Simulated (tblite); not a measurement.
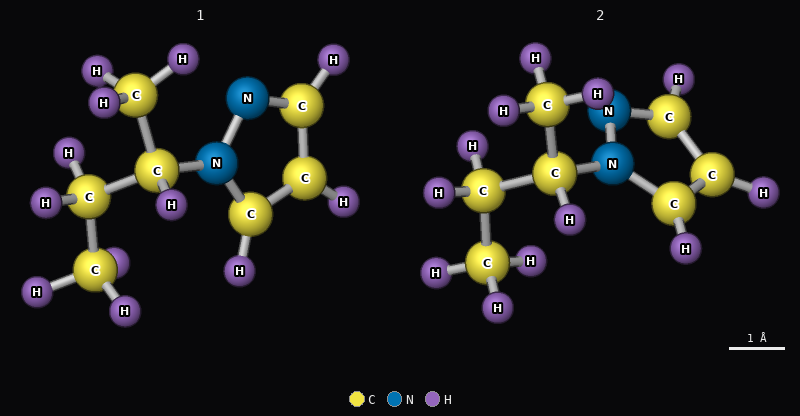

Two geometries of C₇H₁₂N₂, drawn at one scale. One is the start of a relaxation, the other its converged end. Style: ball-and-stick. Shown at a tilt.

These are results of GFN2-xTB geometry optimisation, gas phase in tblite 0.8.0, not measurements. 

Which geometry has the lower energy?

Structure 2 is the relaxed one. The largest move after the best rigid fit is that of an H atom, 1.52 Å. Largest moves by element: H 1.52 Å, N 1.02 Å, C 0.84 Å. Some distances before and after: C–H 1.137 → 1.091 Å, C–C 1.366 → 1.400 Å, C–H 1.113 → 1.087 Å, C–C 1.498 → 1.524 Å. Bond angles that change, for instance: C–C–C 104.2° → 111.3°, H–C–H 114.7° → 108.5°, H–C–H 114.4° → 108.8°. Groups turn about C–N by about 60°, C–C by about 25°, C–C by about 20°. After 130 geometry steps the energy has fallen by 0.741 eV. Cost: 0.98 s on 1 thread of Arm Neoverse V1, on a shared host.
